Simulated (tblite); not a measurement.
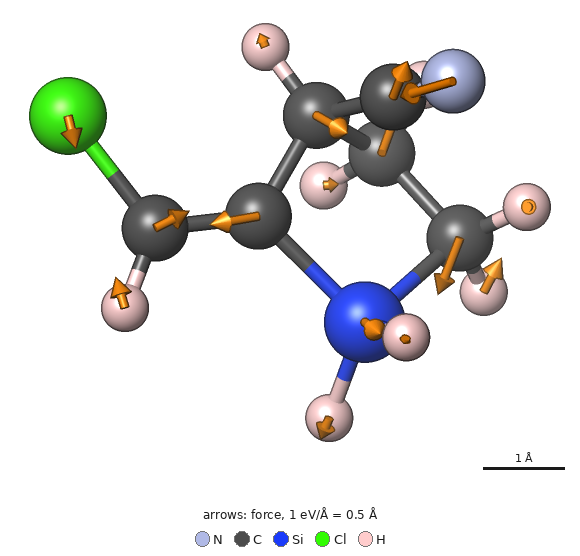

Starting geometry of C₆H₈ClNSi with the computed forces as orange arrows. A ball-and-stick model, seen at a tilt.

All numbers below come from GFN2-xTB geometry optimisation, gas phase (tblite 0.8.0). 

What follows when this structure is relaxed?

Answer. It isn't relaxed: the largest force vector, on a C atom, is 2.22 eV/Å. The final displacements have little in common with the starting forces (cosine between the two patterns 0.16). The largest move after the best rigid fit is that of the N atom, 0.86 Å. By element the largest moves are N 0.86 Å, H 0.66 Å, Cl 0.55 Å, C 0.51 Å, Si 0.26 Å. Near-neighbour distances that change, for instance: C–Cl 1.769 → 1.731 Å, C–C 1.481 → 1.444 Å, H–Si 1.430 → 1.465 Å, C–C 1.510 → 1.537 Å. Bond angles that change, for instance: Si–C–H 104.2° → 114.8°, Cl–C–H 120.5° → 113.0°, H–C–H 114.1° → 106.9°. Among other motions, torsion angles change about C–C by about 25°, C–C by about 25°. The energy falls by 50.9 kJ/mol in 98 geometry steps.

Run time: the GFN2-xTB geometry optimisation behind this (17 atoms in its input) needed 1.5 s on one thread of Arm Neoverse N1, with a peak memory of 0.18 GiB. The host was shared with other jobs, which can slow a run.
